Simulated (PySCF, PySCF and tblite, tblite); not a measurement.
# C₆H₁₄O: conformers and averaged spectra

Which conformers does C₆H₁₄O (`CC(C)OC(C)C`) populate, and what do their averaged NMR parameters look like?

Computed with tblite 0.8.0 (tight binding) and PySCF 2.14.0 (DFT, with response routines of our own); each step states its level. Atoms count from 0 throughout.

### 1 The starting structure

21 atoms, charge 0, multiplicity 1; geometry from: MMFF94s geometry.

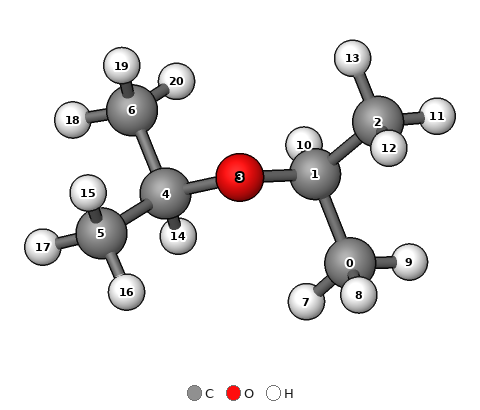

The starting geometry (carbon grey, oxygen red, hydrogen white), atoms numbered.

### 2 GFN2-xTB relaxation, conformer 1

The job: settings as JSON, then the geometry in Å.

```
{"job": {"xc": "GFN2-xTB", "basis": "xTB", "kind": "relax"}, "charge": 0, "multiplicity": 1}
C      1.841700    -1.208200     0.135200
C      1.154800     0.075200    -0.368700
C      2.128100     1.247000    -0.253900
O      0.029100     0.380300     0.455500
C     -1.179600    -0.291600     0.089600
C     -2.054800    -0.391100     1.325800
C     -1.889500     0.519500    -1.003300
H      1.167100    -2.060000     0.055100
H      2.105100    -1.123900     1.196600
H      2.734900    -1.424100    -0.433600
H      0.855100    -0.048100    -1.407600
H      3.010700     1.086700    -0.863500
H      2.419200     1.423800     0.790900
H      1.632100     2.168500    -0.599100
H     -0.972100    -1.293400    -0.279300
H     -2.263100     0.602600     1.756000
H     -1.528800    -0.951200     2.113900
H     -3.000300    -0.895400     1.112000
H     -2.851400     0.066300    -1.257400
H     -2.061200     1.547300    -0.661500
H     -1.286000     0.586900    -1.903300
```

Launch:

```sh
$ OMP_NUM_THREADS=1 python ens_run.py task.json out
```

One launch serves the whole session.

Output:

```text
step      E/eV     max force
  0    -654.51999    1.097
  1    -654.56470    0.219
  2    -654.57057    0.208
  3    -654.57499    0.136
  4    -654.57718    0.090
  5    -654.57825    0.064
  6    -654.57886    0.055
  7    -654.57938    0.052
  8    -654.57981    0.042
  9    -654.58018    0.052
 10    -654.58049    0.039
 11    -654.58049    0.039
 12    -654.58063    0.029
 13    -654.58090    0.023
 14    -654.58098    0.024
 15    -654.58114    0.024
 16    -654.58127    0.021
 17    -654.58144    0.027
 18    -654.58160    0.031
 19    -654.58176    0.033
 20    -654.58191    0.027
 21    -654.58207    0.030
 22    -654.58220    0.026
 23    -654.58230    0.025
 24    -654.58236    0.019
 25    -654.58241    0.015
 26    -654.58246    0.021
 27    -654.58252    0.027
 28    -654.58257    0.022
 29    -654.58261    0.013
 30    -654.58264    0.010
 31    -654.58267    0.013
 32    -654.58269    0.016
 33    -654.58272    0.012
 34    -654.58274    0.009
 35    -654.58275    0.008
 36    -654.58276    0.007
 37    -654.58277    0.008
 38    -654.58278    0.009
 39    -654.58279    0.009
 40    -654.58281    0.010
 41    -654.58282    0.011
 42    -654.58284    0.010
 43    -654.58286    0.009
 44    -654.58288    0.011
 45    -654.58290    0.012
 46    -654.58292    0.011
 47    -654.58293    0.009
 48    -654.58295    0.009
 49    -654.58296    0.009
 50    -654.58298    0.010
 51    -654.58300    0.011
 52    -654.58301    0.010
 53    -654.58302    0.009
 54    -654.58304    0.009
 55    -654.58305    0.007
 56    -654.58306    0.005
 57    -654.58306    0.004
```

The energy fell by 0.063 eV, and the atoms moved 0.04 Å (root mean square).

**GFN2-xTB relaxation, conformer 2**

The job: settings as JSON, then the geometry in Å.

```
{"job": {"xc": "GFN2-xTB", "basis": "xTB", "kind": "relax"}, "charge": 0, "multiplicity": 1}
C     -1.536800    -1.480100     0.231600
C     -1.149700    -0.130400     0.827200
C     -1.865000     1.035400     0.194300
O      0.271900     0.058100     0.845300
C      0.937200     0.115000    -0.400800
C      1.628000     1.469000    -0.505200
C      1.958400    -1.011500    -0.465300
H     -1.328300    -1.518000    -0.836200
H     -2.609800    -1.667400     0.374000
H     -0.988500    -2.292100     0.708200
H     -1.443000    -0.157900     1.891100
H     -2.960100     0.946200     0.331400
H     -1.682700     1.103700    -0.873700
H     -1.538800     1.983700     0.630600
H      0.242500     0.021000    -1.247400
H      2.323400     1.617200     0.345600
H      0.901100     2.284700    -0.444700
H      2.187300     1.561200    -1.440300
H      1.457000    -1.982000    -0.371600
H      2.528600    -0.994400    -1.391900
H      2.658300    -0.944300     0.380000
```

Output:

```text
step      E/eV     max force
  0    -654.49475    1.117
  1    -654.54244    0.293
  2    -654.54844    0.242
  3    -654.55346    0.161
  4    -654.55658    0.109
  5    -654.55811    0.084
  6    -654.55887    0.067
  7    -654.55944    0.046
  8    -654.55988    0.051
  9    -654.56021    0.042
 10    -654.56050    0.040
 11    -654.56050    0.040
 12    -654.56065    0.036
 13    -654.56098    0.029
 14    -654.56109    0.033
 15    -654.56136    0.038
 16    -654.56162    0.039
 17    -654.56193    0.039
 18    -654.56215    0.035
 19    -654.56230    0.040
 20    -654.56244    0.039
 21    -654.56259    0.030
 22    -654.56270    0.026
 23    -654.56275    0.014
 24    -654.56277    0.009
 25    -654.56279    0.010
 26    -654.56280    0.015
 27    -654.56281    0.015
 28    -654.56283    0.011
 29    -654.56284    0.009
 30    -654.56286    0.009
 31    -654.56288    0.013
 32    -654.56290    0.013
 33    -654.56292    0.010
 34    -654.56294    0.008
 35    -654.56294    0.006
 36    -654.56295    0.004
 37    -654.56295    0.004
 38    -654.56295    0.005
 39    -654.56296    0.007
 40    -654.56296    0.005
 41    -654.56296    0.003
```

Gain 0.068 eV; displacement 0.03 Å root mean square.

### 3 Shieldings, conformer 1: mPW1PW91/pcSseg-1 in chloroform

The job: settings as JSON, then the geometry in Å.

```
{"job": {"xc": "mPW1PW91", "basis": "pcSseg-1", "solvent": "chloroform", "kind": "nmr", "pop": true}, "charge": 0, "multiplicity": 1}
C      1.850095    -1.221393     0.142837
C      1.165805     0.060597    -0.341164
C      2.111117     1.254125    -0.238718
O      0.029046     0.361310     0.450372
C     -1.184276    -0.269608     0.077472
C     -2.039355    -0.374464     1.337061
C     -1.908552     0.529340    -1.010284
H      1.167496    -2.066644     0.088495
H      2.165450    -1.098963     1.175916
H      2.718780    -1.437126    -0.473268
H      0.864648    -0.070883    -1.392602
H      3.003868     1.081351    -0.833241
H      2.393687     1.404076     0.799514
H      1.614120     2.153115    -0.592855
H     -0.976489    -1.282454    -0.302517
H     -2.227659     0.620552     1.730469
H     -1.514661    -0.949851     2.094895
H     -2.986204    -0.857554     1.112414
H     -2.836210     0.033899    -1.283698
H     -2.131537     1.527593    -0.642329
H     -1.288088     0.619925    -1.899241
```

Output:

```text
coarse grid: 16288 points
cycle   1  E = -312.0347273237  dE =  5.358e-01  |g| = 6.656e-01  |ddm| = 3.717e+00
cycle   2  E = -311.9817910262  dE =  5.294e-02  |g| = 8.671e-01  |ddm| = 1.286e+00
cycle   3  E = -312.1270662815  dE = -1.453e-01  |g| = 1.113e-01  |ddm| = 8.309e-01
cycle   4  E = -312.1292840755  dE = -2.218e-03  |g| = 2.953e-02  |ddm| = 8.916e-02
cycle   5  E = -312.1294746689  dE = -1.906e-04  |g| = 2.667e-03  |ddm| = 2.410e-02
cycle   6  E = -312.1294760507  dE = -1.382e-06  |g| = 5.291e-04  |ddm| = 2.448e-03
final grid: 153664 points
cycle   7  E = -312.1866020436  dE = -6.175e-05  |g| = 9.699e-03  |ddm| = 3.423e-02
cycle   8  E = -312.1865880702  dE =  1.397e-05  |g| = 1.320e-02  |ddm| = 1.469e-02
cycle   9  E = -312.1866215290  dE = -3.346e-05  |g| = 1.347e-03  |ddm| = 8.714e-03
cycle  10  E = -312.1866218971  dE = -3.681e-07  |g| = 1.479e-04  |ddm| = 1.266e-03
cycle  11  E = -312.1866219021  dE = -4.981e-09  |g| = 2.555e-05  |ddm| = 1.783e-04
cycle  12  E = -312.1866219023  dE = -1.457e-10  |g| = 6.176e-06  |ddm| = 2.995e-05
converged SCF energy = -312.1866219023

GIAO shielding tensors (ppm)
atom      isotropic    diamagn.    paramagn.     s11        s22        s33       span
  0 C      163.753     249.477     -85.724    143.817    160.607    186.837     43.020
  1 C      114.395     243.650    -129.255     83.615    101.657    157.914     74.299
  2 C      160.158     248.280     -88.122    141.155    152.899    186.419     45.263
  3 O      244.974     403.642    -158.668    208.733    257.375    268.814     60.082
  4 C      114.384     243.655    -129.271     83.607    101.658    157.888     74.281
  5 C      160.156     248.284     -88.128    141.142    152.912    186.414     45.272
  6 C      163.760     249.468     -85.708    143.809    160.623    186.847     43.037
  7 H       30.122      32.108      -1.986     25.312     29.754     35.300      9.988
  8 H       30.921      31.464      -0.543     28.241     28.662     35.859      7.619
  9 H       30.906      30.246       0.660     26.604     28.351     37.761     11.158
 10 H       28.131      33.703      -5.572     24.777     28.777     30.838      6.061
 11 H       30.737      29.618       1.119     26.505     28.294     37.412     10.907
 12 H       30.612      31.002      -0.390     27.681     28.804     35.351      7.670
 13 H       30.424      31.130      -0.706     26.014     28.904     36.355     10.342
 14 H       28.132      33.706      -5.574     24.779     28.781     30.836      6.058
 15 H       30.612      31.003      -0.391     27.682     28.805     35.350      7.668
 16 H       30.422      31.133      -0.710     26.010     28.907     36.350     10.340
 17 H       30.737      29.617       1.120     26.506     28.291     37.414     10.908
 18 H       30.904      30.240       0.665     26.603     28.349     37.761     11.157
 19 H       30.922      31.463      -0.540     28.241     28.664     35.861      7.620
 20 H       30.121      32.103      -1.982     25.311     29.752     35.301      9.990
```

Run time: 25 s. Hardware: 1 thread of Arm Neoverse V2, shared host; peak memory 1 GiB.

Key values: HOMO -7.17 eV, LUMO 1.57 eV; dipole 1.61 D.

### 4 Single-point energy, conformer 1: B3LYP/def2-SVP in chloroform

Changed since step 3:

```diff
@@ -1,2 +1,2 @@
-{"job": {"xc": "mPW1PW91", "basis": "pcSseg-1", "solvent": "chloroform", "kind": "nmr", "pop": true}, "charge": 0, "multiplicity": 1}
+{"job": {"xc": "B3LYP", "basis": "def2-SVP", "solvent": "chloroform", "kind": "sp"}, "charge": 0, "multiplicity": 1}
 C      1.850095    -1.221393     0.142837
```

Output:

```text
coarse grid: 16288 points
cycle   1  E = -311.8908821230  dE =  4.574e-01  |g| = 6.984e-01  |ddm| = 4.350e+00
cycle   2  E = -311.8057290321  dE =  8.515e-02  |g| = 9.669e-01  |ddm| = 1.988e+00
cycle   3  E = -311.9981980927  dE = -1.925e-01  |g| = 1.221e-01  |ddm| = 1.322e+00
cycle   4  E = -312.0010467036  dE = -2.849e-03  |g| = 3.317e-02  |ddm| = 1.281e-01
cycle   5  E = -312.0012978771  dE = -2.512e-04  |g| = 3.069e-03  |ddm| = 3.271e-02
cycle   6  E = -312.0012999568  dE = -2.080e-06  |g| = 4.282e-04  |ddm| = 3.632e-03
final grid: 153664 points
cycle   7  E = -312.0687804014  dE = -6.049e-05  |g| = 7.643e-03  |ddm| = 3.754e-02
cycle   8  E = -312.0687722570  dE =  8.144e-06  |g| = 9.871e-03  |ddm| = 1.538e-02
cycle   9  E = -312.0687946908  dE = -2.243e-05  |g| = 1.175e-03  |ddm| = 8.628e-03
cycle  10  E = -312.0687949583  dE = -2.675e-07  |g| = 1.432e-04  |ddm| = 1.409e-03
cycle  11  E = -312.0687949625  dE = -4.170e-09  |g| = 1.942e-05  |ddm| = 1.795e-04
cycle  12  E = -312.0687949625  dE = -9.345e-11  |g| = 2.656e-06  |ddm| = 2.976e-05
converged SCF energy = -312.0687949625
```

Wall time 9.9 s (1 thread of Arm Neoverse V2, shared host); peak memory 0.77 GiB.

Key values: HOMO -6.74 eV, LUMO 1.51 eV; dipole 1.47 D.

### 5 Shieldings, conformer 2: mPW1PW91/pcSseg-1 in chloroform

The job: settings as JSON, then the geometry in Å.

```
{"job": {"xc": "mPW1PW91", "basis": "pcSseg-1", "solvent": "chloroform", "kind": "nmr", "pop": false}, "charge": 0, "multiplicity": 1}
C     -1.560490    -1.474127     0.222995
C     -1.140392    -0.134084     0.834876
C     -1.890897     1.030649     0.181506
O      0.261491     0.051163     0.853751
C      0.953451     0.121138    -0.388942
C      1.647785     1.479888    -0.496982
C      1.974320    -1.016140    -0.455687
H     -1.365033    -1.498520    -0.846777
H     -2.624031    -1.630494     0.381568
H     -1.012476    -2.284893     0.696648
H     -1.388797    -0.149069     1.903912
H     -2.959147     0.912784     0.341711
H     -1.706094     1.068391    -0.889775
H     -1.571935     1.970833     0.624594
H      0.250607     0.015441    -1.224317
H      2.333989     1.603431     0.336370
H      0.915818     2.282756    -0.462608
H      2.202453     1.547012    -1.429343
H      1.473298    -1.978626    -0.391044
H      2.531012    -0.969226    -1.388097
H      2.666147    -0.931365     0.377880
```

Output:

```text
coarse grid: 16288 points
cycle   1  E = -312.0317615274  dE =  5.317e-01  |g| = 6.631e-01  |ddm| = 3.722e+00
cycle   2  E = -311.9859997410  dE =  4.576e-02  |g| = 8.459e-01  |ddm| = 1.240e+00
cycle   3  E = -312.1230756427  dE = -1.371e-01  |g| = 1.102e-01  |ddm| = 7.907e-01
cycle   4  E = -312.1252399768  dE = -2.164e-03  |g| = 2.968e-02  |ddm| = 8.803e-02
cycle   5  E = -312.1254314807  dE = -1.915e-04  |g| = 3.449e-03  |ddm| = 2.487e-02
cycle   6  E = -312.1254337198  dE = -2.239e-06  |g| = 6.204e-04  |ddm| = 3.389e-03
final grid: 153664 points
cycle   7  E = -312.1827080754  dE = -6.542e-05  |g| = 9.554e-03  |ddm| = 3.684e-02
cycle   8  E = -312.1826940699  dE =  1.401e-05  |g| = 1.305e-02  |ddm| = 1.471e-02
cycle   9  E = -312.1827273145  dE = -3.324e-05  |g| = 1.292e-03  |ddm| = 8.529e-03
cycle  10  E = -312.1827276467  dE = -3.322e-07  |g| = 1.664e-04  |ddm| = 1.237e-03
cycle  11  E = -312.1827276526  dE = -5.902e-09  |g| = 4.055e-05  |ddm| = 2.072e-04
cycle  12  E = -312.1827276529  dE = -3.238e-10  |g| = 1.633e-05  |ddm| = 4.668e-05
converged SCF energy = -312.1827276529

GIAO shielding tensors (ppm)
atom      isotropic    diamagn.    paramagn.     s11        s22        s33       span
  0 C      164.186     251.026     -86.840    144.294    161.662    186.602     42.308
  1 C      113.163     241.540    -128.377     81.700     99.481    158.307     76.607
  2 C      164.167     251.014     -86.847    144.214    161.655    186.632     42.418
  3 O      252.474     402.796    -150.323    239.059    245.564    272.797     33.738
  4 C      120.647     245.703    -125.056     88.308    115.671    157.963     69.655
  5 C      159.447     248.154     -88.707    140.401    152.146    185.793     45.392
  6 C      159.432     248.161     -88.729    140.378    152.140    185.776     45.398
  7 H       30.336      32.548      -2.212     27.077     30.247     33.683      6.606
  8 H       30.845      30.023       0.821     26.388     28.610     37.536     11.148
  9 H       30.486      31.486      -1.000     26.330     28.637     36.490     10.160
 10 H       27.560      31.402      -3.842     23.920     26.281     32.478      8.559
 11 H       30.844      30.018       0.826     26.392     28.603     37.536     11.145
 12 H       30.334      32.538      -2.204     27.077     30.237     33.688      6.611
 13 H       30.487      31.482      -0.995     26.327     28.646     36.487     10.160
 14 H       28.046      34.733      -6.687     25.208     29.011     29.919      4.710
 15 H       30.663      30.929      -0.266     27.755     28.697     35.539      7.784
 16 H       30.468      31.629      -1.160     25.608     30.033     35.764     10.156
 17 H       30.807      30.169       0.638     26.572     28.307     37.541     10.969
 18 H       30.468      31.640      -1.172     25.605     30.043     35.756     10.151
 19 H       30.807      30.177       0.631     26.574     28.306     37.542     10.968
 20 H       30.663      30.934      -0.271     27.755     28.697     35.537      7.782
```

Run time: 23 s. Hardware: 1 thread of Arm Neoverse V2, shared host; peak memory 1.1 GiB.

In short: HOMO -7.12 eV, LUMO 1.56 eV; dipole 1.67 D.

### 6 Single-point energy, conformer 2: B3LYP/def2-SVP in chloroform

Changed since step 5:

```diff
@@ -1,2 +1,2 @@
-{"job": {"xc": "mPW1PW91", "basis": "pcSseg-1", "solvent": "chloroform", "kind": "nmr", "pop": false}, "charge": 0, "multiplicity": 1}
+{"job": {"xc": "B3LYP", "basis": "def2-SVP", "solvent": "chloroform", "kind": "sp"}, "charge": 0, "multiplicity": 1}
 C     -1.560490    -1.474127     0.222995
```

Output:

```text
coarse grid: 16288 points
cycle   1  E = -311.8874624754  dE =  4.530e-01  |g| = 6.965e-01  |ddm| = 4.356e+00
cycle   2  E = -311.8124803365  dE =  7.498e-02  |g| = 9.415e-01  |ddm| = 1.954e+00
cycle   3  E = -311.9938076352  dE = -1.813e-01  |g| = 1.196e-01  |ddm| = 1.297e+00
cycle   4  E = -311.9965165064  dE = -2.709e-03  |g| = 3.345e-02  |ddm| = 1.234e-01
cycle   5  E = -311.9967698946  dE = -2.534e-04  |g| = 3.998e-03  |ddm| = 3.360e-02
cycle   6  E = -311.9967731637  dE = -3.269e-06  |g| = 7.531e-04  |ddm| = 5.551e-03
final grid: 153664 points
cycle   7  E = -312.0645569070  dE = -6.526e-05  |g| = 7.779e-03  |ddm| = 4.836e-02
cycle   8  E = -312.0645482193  dE =  8.688e-06  |g| = 1.005e-02  |ddm| = 1.657e-02
cycle   9  E = -312.0645719488  dE = -2.373e-05  |g| = 1.157e-03  |ddm| = 8.928e-03
cycle  10  E = -312.0645722023  dE = -2.535e-07  |g| = 1.663e-04  |ddm| = 1.392e-03
cycle  11  E = -312.0645722077  dE = -5.383e-09  |g| = 3.245e-05  |ddm| = 2.320e-04
cycle  12  E = -312.0645722079  dE = -2.062e-10  |g| = 1.491e-05  |ddm| = 4.933e-05
converged SCF energy = -312.0645722079
```

Wall time 10 s (1 thread of Arm Neoverse V2, shared host); peak memory 0.77 GiB.

Key values: HOMO -6.69 eV, LUMO 1.49 eV; dipole 1.56 D.

(Part 1 of 2 ends here.)
